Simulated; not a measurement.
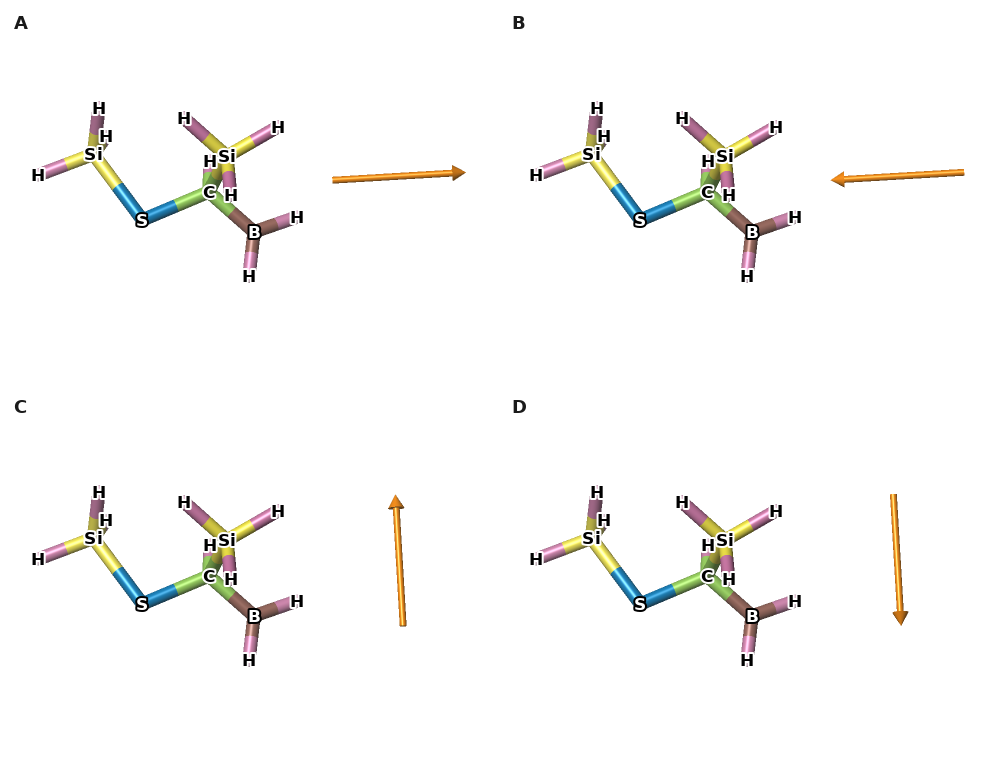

The same molecule four times, each with an arrow. The geometry was computed by an optimisation with PBE-D4/def2-SVP. No frequency run is at hand to confirm it as a minimum. Properties computed with RKS PBE-D4/def2-SVP.

### Which arrow points along the dipole moment, from the negative to the positive end?

C. The dipole moment is 1.49 D.

The run behind this (14 atoms in its input) took 21 s of wall time on 4 threads of Arm Neoverse V1. The host was shared, so the time is rough. The program was a development build.
